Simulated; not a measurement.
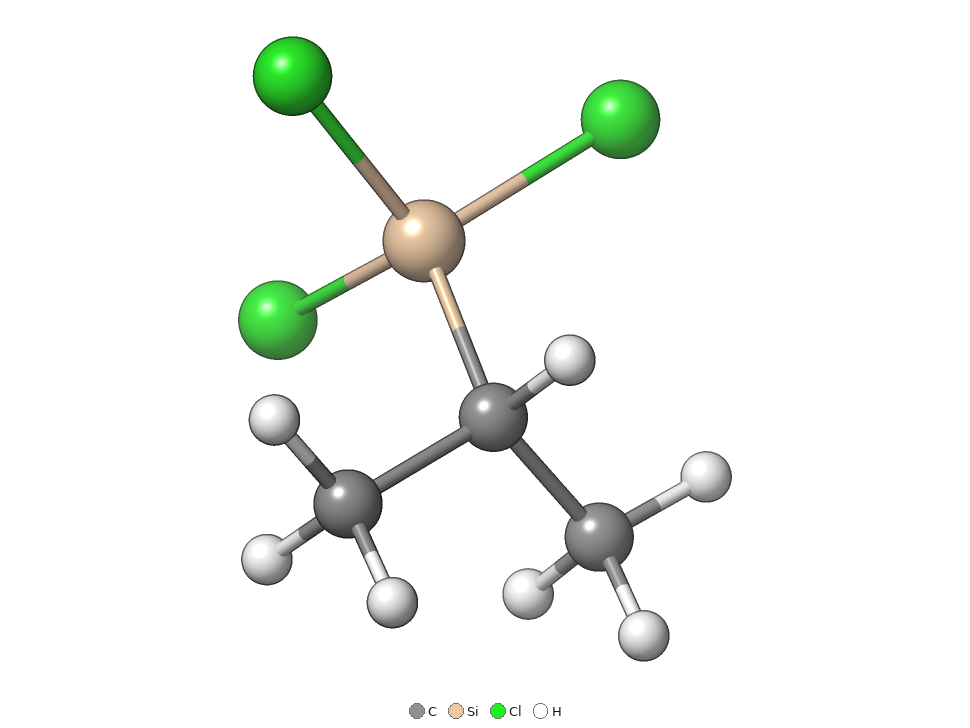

Starting geometry of the run.

The calculation was set up as follows.

```yaml
crystal:
  periodic: [false, false, false]
  atoms:
    - {symbol: C, position_ang: [-1.136360, -0.537882, 0.902514]}
    - {symbol: C, position_ang: [-0.096150, -0.406294, -0.207642]}
    - {symbol: C, position_ang: [1.300837, -0.787598, 0.276901]}
    - {symbol: Si, position_ang: [-0.114306, 1.297314, -0.958262]}
    - {symbol: Cl, position_ang: [1.215073, 1.426727, -2.502185]}
    - {symbol: Cl, position_ang: [0.386855, 2.706496, 0.432563]}
    - {symbol: Cl, position_ang: [-1.966642, 1.752512, -1.685823]}
    - {symbol: H, position_ang: [-1.142764, -1.560845, 1.288889]}
    - {symbol: H, position_ang: [-0.905756, 0.128347, 1.737859]}
    - {symbol: H, position_ang: [-2.143982, -0.304630, 0.553401]}
    - {symbol: H, position_ang: [-0.377162, -1.067790, -1.038291]}
    - {symbol: H, position_ang: [1.295929, -1.810782, 0.662713]}
    - {symbol: H, position_ang: [2.043398, -0.733458, -0.521387]}
    - {symbol: H, position_ang: [1.628129, -0.131416, 1.087549]}
basis:
  gaussian: {orbitals: def2-SVP}
hamiltonian: {xc: {name: PBE}}
md: {timestep: 0.5 fs, n_steps: 20, ensemble: nve, temperature: 300, initial_velocities: maxwell_boltzmann, seed: 220}
```

It was started with:

```sh
dft run in.yaml --threads 2 --pin off --events-out ev --progress --plain --max-ram 32768MiB --backend cpu
```

Output (its end):

```
mean field -48634.65829202 eV, -1787.2907264763 hartree, gradient 2.1e-5 eV, S^2 0.000000; 1 other end points of the search recorded, 0 dependent functions left out
the calculation of the forces begins
reference -48634.65832771 eV, -1787.2907277878 hartree; 45, 45 occupied and 104, 104 virtual orbitals, 1661 factors
md step    20: t =    10.00 fs  T =   171.5 K  F+E_penalty+E_count = -48634.65829202 eV  E_kin = 0.266033 eV  conserved = -48634.39225929 eV  (30 SCF iters)
Total energy: -48634.65832771 eV, -1787.2907277878 hartree
Atom 0 at    -1.150345    -0.506198     0.954957 Å, force     0.079506    -0.408399    -1.247220 eV/Å
Atom 1 at    -0.127787    -0.414262    -0.206642 Å, force     0.729121     0.176146     1.785678 eV/Å
Atom 2 at     1.305849    -0.787023     0.245187 Å, force    -0.990131     0.853737     0.462040 eV/Å
Atom 3 at    -0.102755     1.286936    -0.910901 Å, force    -0.422187     0.062285    -1.836653 eV/Å
Atom 4 at     1.240345     1.440700    -2.529719 Å, force    -0.213270    -0.088773     0.389281 eV/Å
Atom 5 at     0.384836     2.697484     0.439711 Å, force     0.284578     0.754061     0.821273 eV/Å
Atom 6 at    -1.985114     1.743828    -1.708994 Å, force     0.168613    -0.019503     0.151607 eV/Å
Atom 7 at    -1.231873    -1.543424     1.262408 Å, force    -0.139321    -0.791932     0.295357 eV/Å
Atom 8 at    -0.925726     0.071496     1.833704 Å, force     0.733337     0.702659     0.785412 eV/Å
Atom 9 at    -2.137151    -0.165808     0.654637 Å, force    -0.753922     0.079571    -0.378518 eV/Å
Atom 10 at    -0.349650    -1.091546    -1.026279 Å, force    -0.620216    -0.441166    -0.584862 eV/Å
Atom 11 at     1.380924    -1.808227     0.572083 Å, force    -0.083429    -1.105891     0.510393 eV/Å
Atom 12 at     1.939334    -0.688253    -0.595796 Å, force     1.322759     0.104266    -1.442232 eV/Å
Atom 13 at     1.715847    -0.124153     1.023322 Å, force    -0.095440     0.122940     0.288445 eV/Å
Dipole moment:     0.033503    -0.400579     0.308043 e Å
```

The calculation finished and met its thresholds.

Time and hardware: the calculation behind this (14 atoms in its input) took 68 s of wall time on 2 threads of AMD EPYC 7R13. The host was shared, so the time is rough. The program was a development build.
